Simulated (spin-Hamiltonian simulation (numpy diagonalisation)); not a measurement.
# Magnetic moment of a carbon triplet against temperature and field

Computed from a spin Hamiltonian for a carbon triplet in a powder, as isolated centres without exchange between them. Spin S = 1; g = 2.0033; D = 1300 MHz; E = 181 MHz. χ is taken as moment over field at 1 T.

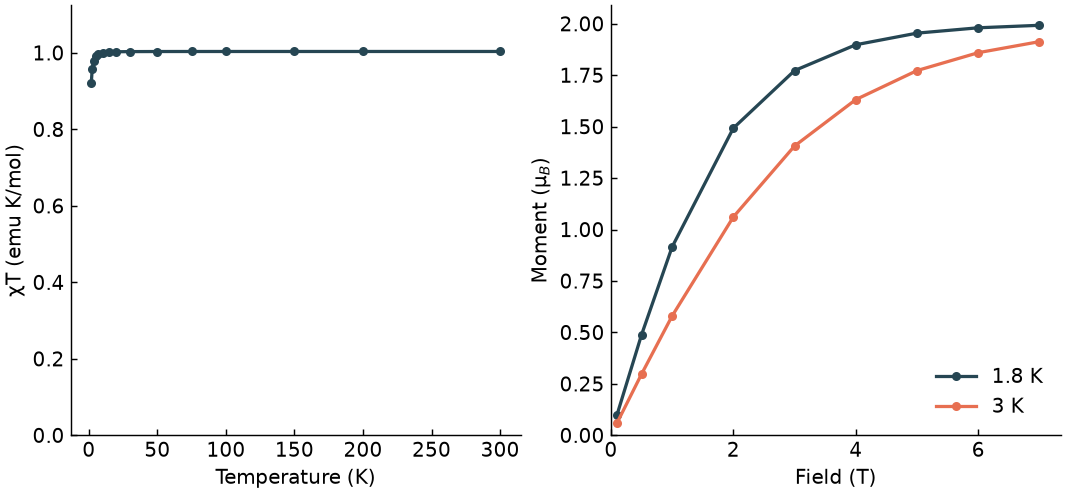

At 300 K χT is 1.004 emu K/mol, an effective moment of 2.83 μ_B. Free spins with S = 1 and these g values give the same: N_A μ_B² g² S(S + 1)/3k_B = 1.004. On cooling to 1.8 K it falls by 8.3 %. The field of 1 T used here begins to saturate the spins at such temperatures, which accounts for it. At 1.8 K and 7 T the moment is 1.99 μ_B, close to the saturation value g S = 2.00 μ_B.
